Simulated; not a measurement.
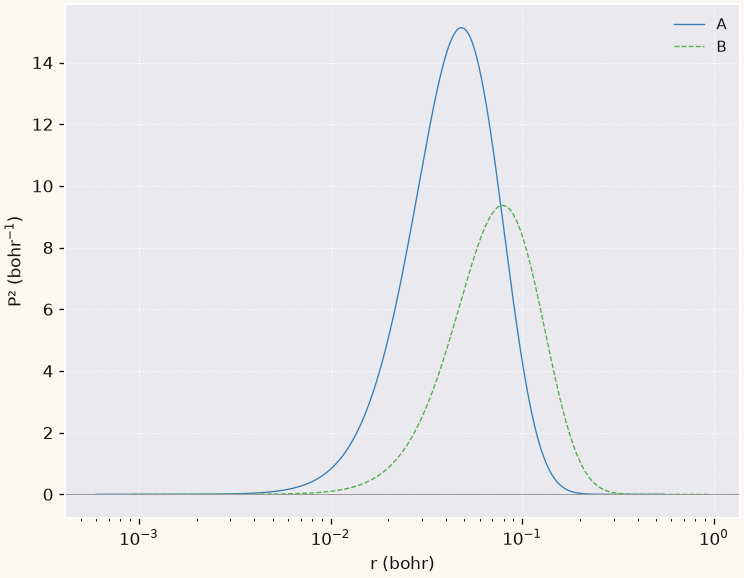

Two nuclei with the same 23 electrons, [Ar] 3d5 (3d3/2: 4, 3d5/2: 1), were computed: Po⁶¹⁺; Xe³¹⁺. Theory: Dirac Kohn-Sham, PBE, spin-unpolarised, spherical densities, finite nucleus (computed with the in-house radial solver).

The plot shows P² of the 2p3/2 orbital in both runs (large components where relativistic).

Q: Which curve belongs to which run?

Answer: A is Po⁶¹⁺ (⟨r⟩ = 0.0617 bohr, eigenvalue −17.88 keV); B is Xe³¹⁺ (⟨r⟩ = 0.101 bohr, eigenvalue −6064 eV). The larger nuclear charge pulls the orbital in.

Two timed runs behind this needed 0.09 s of wall time each, on one thread (processor not recorded).
